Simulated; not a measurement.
```xyz
8

Mg   -0.7768    1.9279   -0.9804
C    -0.3909    0.3806    0.3661
C     1.0380   -0.0770    0.6909
C     0.3717   -0.8859   -0.0478
H    -1.0193    3.1754   -2.1282
H     1.9538    0.1726    1.2001
H     0.3243   -1.8056   -0.6066
H    -1.0938    0.2056    1.1916
```

Geometry: PBE0-D4/def2-TZVP.

Level of theory: RKS PBE0-D4/def2-TZVPP.

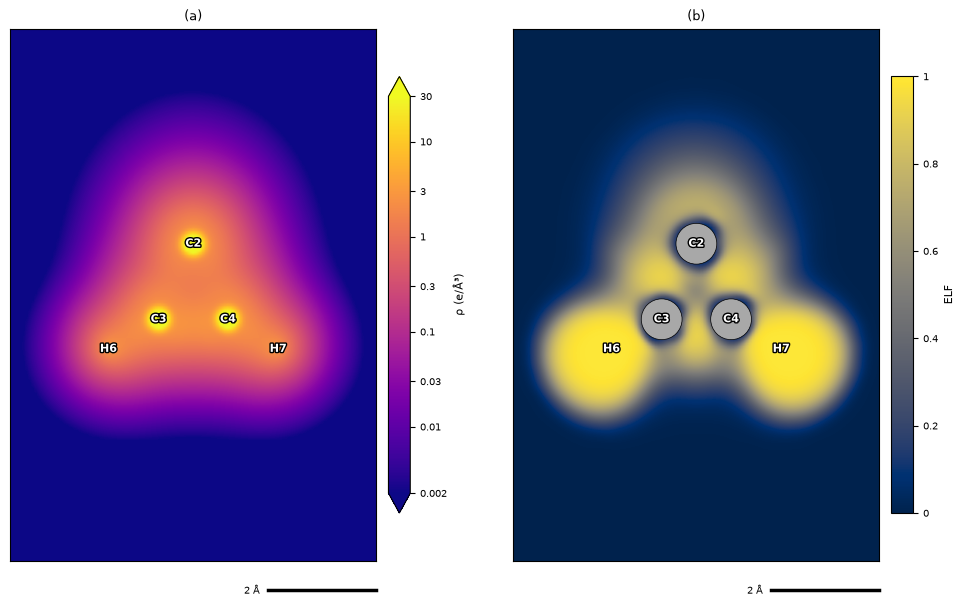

C3H4Mg. (a) total electron density; (b) electron localisation function on the plane of atoms C2, C3 and H6. Grey discs cover the atomic cores in the ELF map.

**What do the fields say about this system?**

Atoms in the plane: C and H. C–C (1.28 Å): the density is about 2.5 e/Å³ at the midpoint; the ELF peaks at about 0.85 between the atoms: a short, multiple covalent bond. C–H (1.08 Å): ρ at the midpoint is about 2 e/Å³; the ELF climbs to about 1 towards the hydrogen, as it does in any bond to H; an ordinary covalent bond to hydrogen.

Time and hardware: the PBE0-D4/def2-TZVPP run behind this (8 atoms in its input) took 2.6 s of wall time on 2 threads of Arm Neoverse V2. Launch command: `dft run in.yaml --threads 2 --pin off --events-out ev --progress --plain --max-ram 4352MiB`. The host was shared, and the program was a development build.
